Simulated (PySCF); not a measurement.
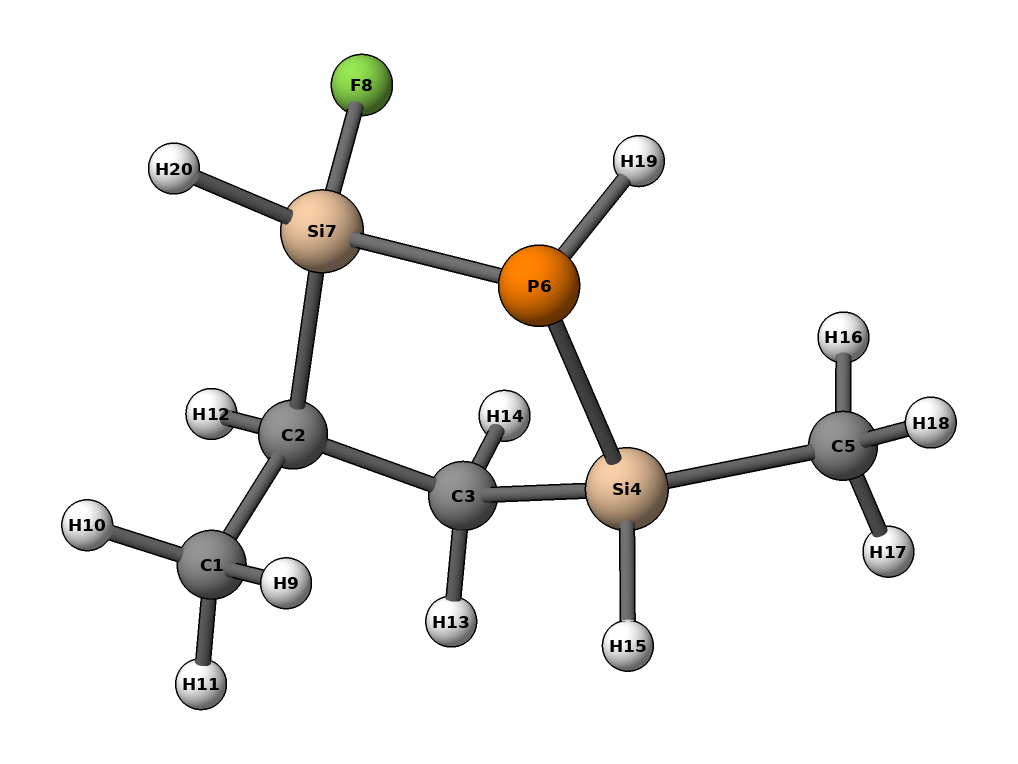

The questions are on isotropic NMR shieldings of the H atoms. The geometry was computed by an optimisation with GFN2-xTB. No frequency run is at hand to confirm it as a minimum. Properties computed with GIAO PBE0/pcSseg-1 NMR shielding, non-relativistic, gas phase (PySCF 2.14.0).

Question: Which H atom is the most shielded (lowest chemical shift)?

Answer: H19 (31.64 ppm).

Question: Which H atom is the least shielded (highest chemical shift)?

Answer: H20 (26.01 ppm).

Question: How wide is the range of H shifts?

Answer: 5.63 ppm.

Give the isotropic NMR shieldings of the H atoms atom by atom.

```json
{"atom": "H9", "σ (ppm)": "31.56"}
{"atom": "H10", "σ (ppm)": "30.80"}
{"atom": "H11", "σ (ppm)": "30.85"}
{"atom": "H12", "σ (ppm)": "29.81"}
{"atom": "H13", "σ (ppm)": "30.67"}
{"atom": "H14", "σ (ppm)": "30.60"}
{"atom": "H15", "σ (ppm)": "26.89"}
{"atom": "H16", "σ (ppm)": "31.49"}
{"atom": "H17", "σ (ppm)": "31.26"}
{"atom": "H18", "σ (ppm)": "31.22"}
{"atom": "H19", "σ (ppm)": "31.64"}
{"atom": "H20", "σ (ppm)": "26.01"}
```

The geometry is semi-empirical. Around P, Si such bond lengths and angles can be off by a tenth of an ångström or more and by several degrees, and values that hang on the shape move with them.

The PBE0/pcSseg-1 NMR shielding run behind this (20 atoms in its input) needed 93 s (wall time) on one thread of Intel Xeon at 2.5 GHz, with a peak memory of 0.99 GiB. The host was shared with other jobs, which can slow a run.
